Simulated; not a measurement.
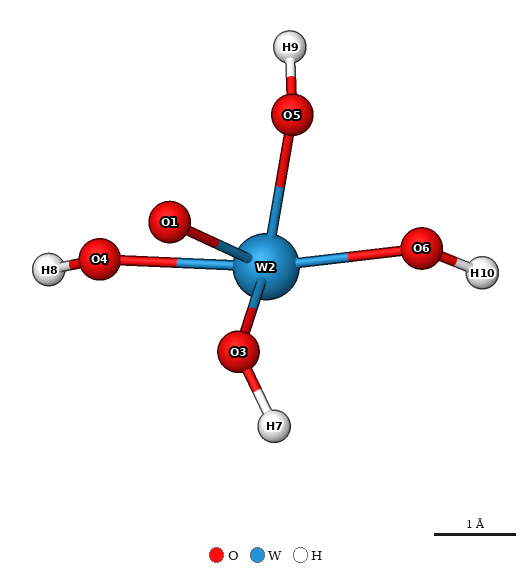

WH4O5 (coarse preliminary run), before the relaxation. The picture is a ball-and-stick view, seen at a tilt.

The start comes from a force field.

These are results of RKS PBE-D4/def2-SVP, not measurements.

Input
```yaml
crystal:
  periodic: [false, false, false]
  atoms:
    - {symbol: O, position_ang: [-0.001100, -0.914300, 1.260600]}
    - {symbol: W, position_ang: [-0.239000, 0.027600, -0.720500]}
    - {symbol: O, position_ang: [1.630800, -0.912200, 0.381100]}
    - {symbol: O, position_ang: [-1.139800, -1.765500, -0.206500]}
    - {symbol: O, position_ang: [-0.886900, 1.117200, 0.931900]}
    - {symbol: O, position_ang: [0.810300, 1.796800, -0.491700]}
    - {symbol: H, position_ang: [2.523300, -0.951500, -0.147700]}
    - {symbol: H, position_ang: [-1.790500, -2.329700, -0.744000]}
    - {symbol: H, position_ang: [-1.812900, 1.513700, 0.993300]}
    - {symbol: H, position_ang: [0.988800, 2.366800, -1.253500]}
basis:
  gaussian: {orbitals: def2-SVP}
hamiltonian: {xc: pbe, dispersion: d4}
relax: {f_tol: 0.03, max_steps: 200}
```

Run as
```bash
dft run in.yaml --threads 4 --pin off --events-out ev --progress --plain --max-ram 11315MiB
```

Question: Predict the outcome.

Answer: H9 moves most after the best rigid fit: 1.42 Å. Largest moves by element: H 1.42 Å, W 1.15 Å, O 1.08 Å. Some distances before and after: O1–W2 2.206 → 1.716 Å, W2–O3 2.365 → 1.909 Å, W2–O6 2.070 → 1.914 Å, W2–O5 2.083 → 1.949 Å. Among the angles between lasting bonds that change: O1–W2–O3 47.7° → 103.2°, O3–W2–O5 94.8° → 145.7°, O1–W2–O5 62.9° → 111.0°. The energy falls by 323.5 kcal/mol in 35 accepted moves (40 points after the start). Largest force component: 11 eV/Å at the start, 0.01 eV/Å at the end. The line search rejected the trial steps at points 14, 18, 24, 29, 36 of the run, counted from 0. The forces were under the threshold at step 22 (counted from 0), but the run went on from there. Cost: 84 s on 4 threads of Arm Neoverse V1, on a shared host.

The structure at the end:

```xyz
10

O     0.2132   -0.3480    2.0338
W     0.1829   -0.0145    0.3508
O     1.5557   -1.1448   -0.3431
O    -1.2089   -1.2004   -0.3256
O    -1.2253    1.2613   -0.0835
O     1.2208    1.5739    0.0969
H     1.7904   -1.2701   -1.2806
H    -1.1669   -2.1134    0.0220
H    -2.0859    0.8181   -0.2186
H     0.8072    2.3868   -0.2490
```

After the run, drawn alike:

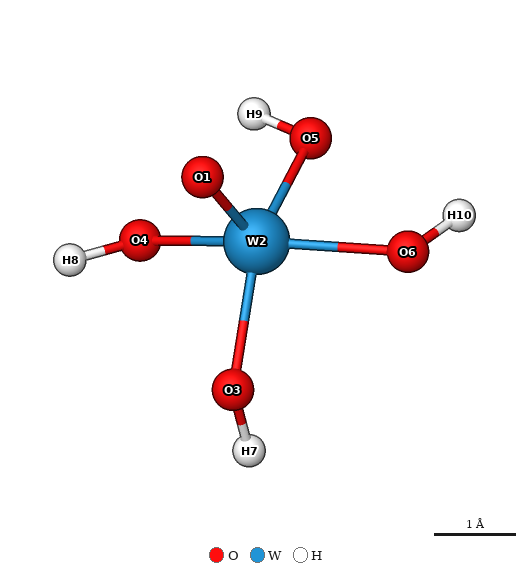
